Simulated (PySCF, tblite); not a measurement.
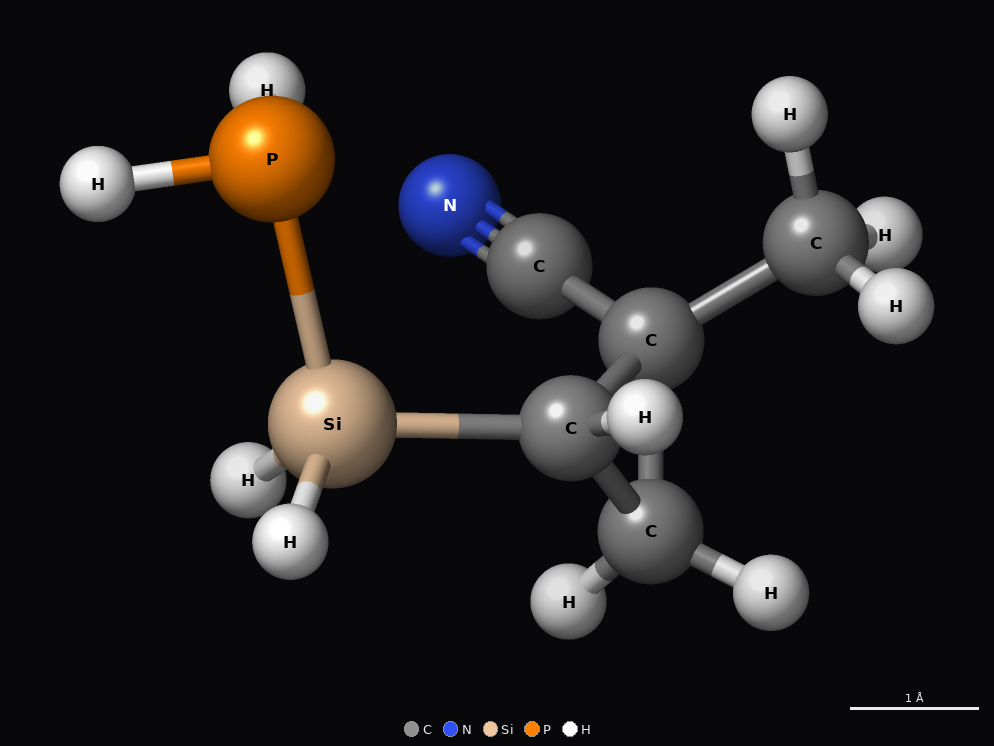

A ball-and-stick model of a molecule.

Computed geometry: GFN2-xTB optimisation. A GFN2-xTB frequency run at this geometry shows a minimum.

What does the picture show?

It has 18 atoms: 5 carbon, 10 hydrogen, 1 nitrogen, 1 phosphorus and 1 silicon (C5H10NPSi). As SMILES it reads `C[C@@]1(C#N)C[C@@H]1[SiH2]P`. Independent rings (smallest set): 1 of 3 members. Among its groups: nitrile, Si–H bond. The point group is C1. Coordination, clear cases only: 1 C tetrahedral; 1 C linear; 1 Si tetrahedral; 1 P trigonal pyramidal.

The parts below concern this one geometry. Atoms keep their numbers from picture to picture.

Shape

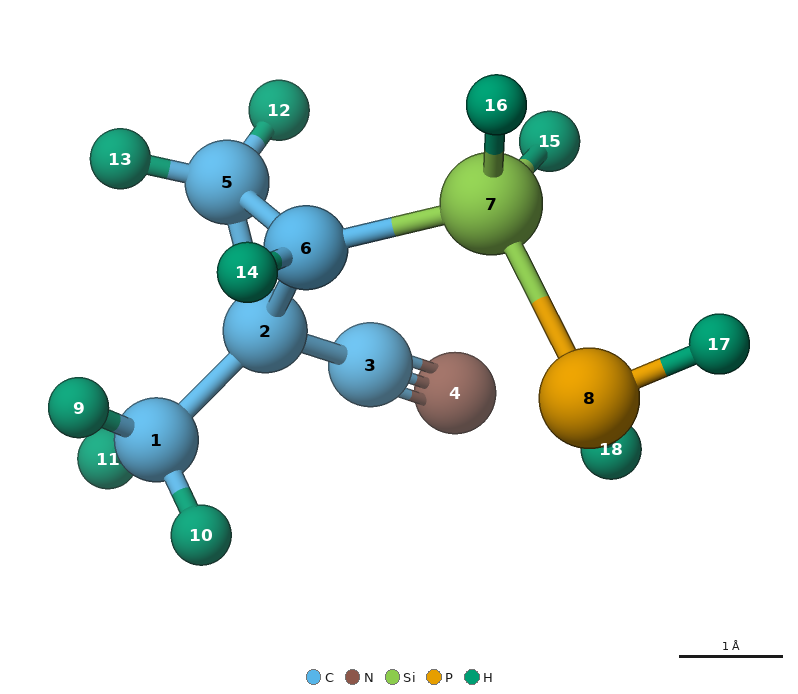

A GFN2-xTB frequency run at this geometry shows a minimum.

List the bonds and their lengths. Leave out bonds to hydrogen.

```tsv
bond	length (Å)	order
C1–C2	1.514	single
C2–C3	1.422	single
C2–C5	1.507	single
C2–C6	1.518	single
C3–N4	1.146	triple
C5–C6	1.496	single
C6–Si7	1.892	single
Si7–P8	2.238	single
```

Ring current

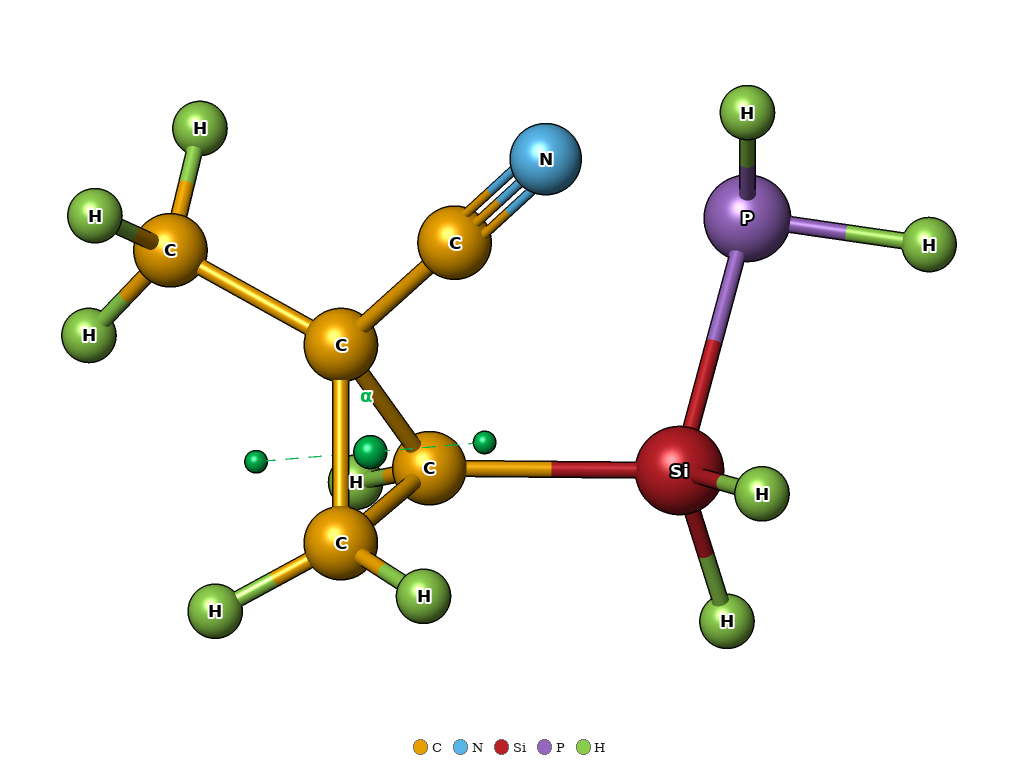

The small points mark where nucleus-independent chemical shifts (NICS) were computed: at the centre of each lettered ring and 1 Å above and below it. A GFN2-xTB frequency run at this geometry shows a minimum. Level of theory: GIAO PBE0/pcSseg-1 NMR shielding, non-relativistic, gas phase (PySCF 2.14.0).

Give NICS(0), NICS(1) and the out-of-plane component NICS(1)zz for each ring (means of the two sides).

```
ring  members  NICS(0)  NICS(1)  NICS(1)zz
   α       C3    −45.8     −8.8      −22.4
```

Values in ppm.

Electronic properties

A GFN2-xTB frequency run at this geometry shows a minimum. Properties computed with PBE0/pcSseg-1, gas phase (PySCF 2.14.0).

Question: Estimate the HOMO energy (Kohn–Sham orbital).

Answer: −7.52 eV.

Question: Give the HOMO–LUMO gap at this level.

Answer: 7.79 eV.

Question: Give the dipole moment at this level.

Answer: 3.54 D.

Charges

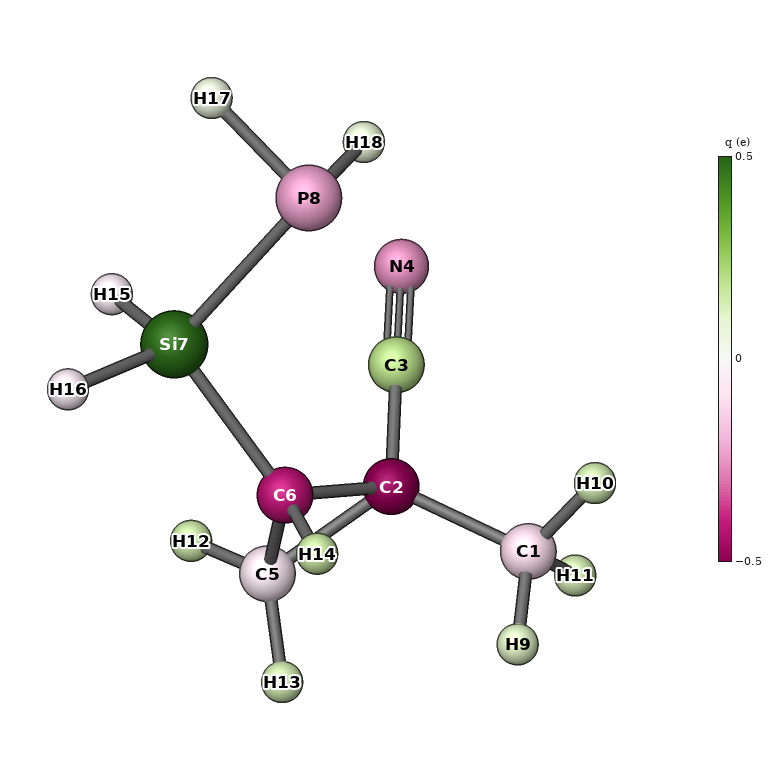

Atoms are coloured by their Mulliken charges. A GFN2-xTB frequency run at this geometry shows a minimum. Level of theory: PBE0/pcSseg-1, gas phase (PySCF 2.14.0).

Question: Which atom carries the highest charge (most positive or least negative)?

Answer: Si7 (0.48 e).

Question: And the lowest?

Answer: C2 (−0.49 e).

Give the Mulliken charges atom by atom.

| atom | value (e) |
| --- | --- |
| C1 | −0.10 |
| C2 | −0.49 |
| C3 | 0.19 |
| N4 | −0.26 |
| C5 | −0.06 |
| C6 | −0.42 |
| Si7 | 0.48 |
| P8 | −0.23 |
| H9 | 0.11 |
| H10 | 0.14 |
| H11 | 0.14 |
| H12 | 0.15 |
| H13 | 0.14 |
| H14 | 0.16 |
| H15 | −0.04 |
| H16 | −0.05 |
| H17 | 0.06 |
| H18 | 0.08 |

Mulliken values depend strongly on the basis set and can even reverse the polarity of a bond. The geometry is semi-empirical. Around P, Si such bond lengths and angles can be off by a tenth of an ångström or more and by several degrees, and values that hang on the shape move with them.

Wall time with 18 atoms in the input: PBE0/pcSseg-1 NMR shielding in PySCF, 2.4 min, on one thread of Intel Xeon at 2.5 GHz. The hosts were shared, so the times are rough.
